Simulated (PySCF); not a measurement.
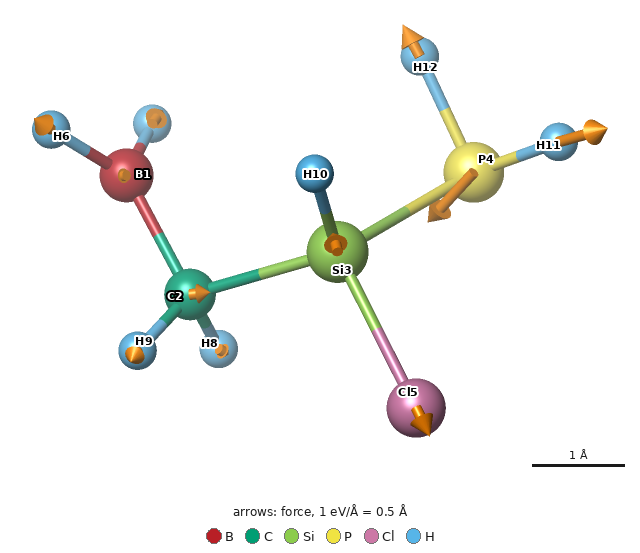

Starting geometry of CH$_{7}$BClPSi with the computed forces as orange arrows. The picture is a ball-and-stick view, seen at a tilt.

The start comes from GFN2-xTB. Its atoms were then displaced at random by about 0.01 Å.

Computed with PBE0-D3(BJ)/def2-SVP geometry optimisation, gas phase (PySCF 2.14.0, density-fitted response routines). 

Question: Is this structure relaxed? If not, where do the atoms go?

Answer: It isn't relaxed: the largest force vector, on the P atom, is 1.75 eV/Å. The final displacements have little in common with the starting forces (cosine between the two patterns 0.16). The largest move after the best rigid fit is that of an H atom, 0.21 Å. By element the largest moves are H 0.21 Å, Cl 0.18 Å, P 0.09 Å, B 0.09 Å, Si 0.04 Å, C 0.04 Å. Some distances before and after: H–P 1.363 → 1.429 Å, Cl–Si 2.040 → 2.077 Å, H–P 1.396 → 1.432 Å, P–Si 2.283 → 2.254 Å. Bond angles that change, for instance: Si–C–H 106.4° → 104.0°. Over 10 geometry steps the energy falls by 12.1 kJ/mol.

The PBE0-D3(BJ)/def2-SVP geometry optimisation behind this (12 atoms in its input) took 59 s of wall time on one thread of Arm Neoverse V2, with a peak memory of 0.52 GiB. The host was shared, so the time is rough.
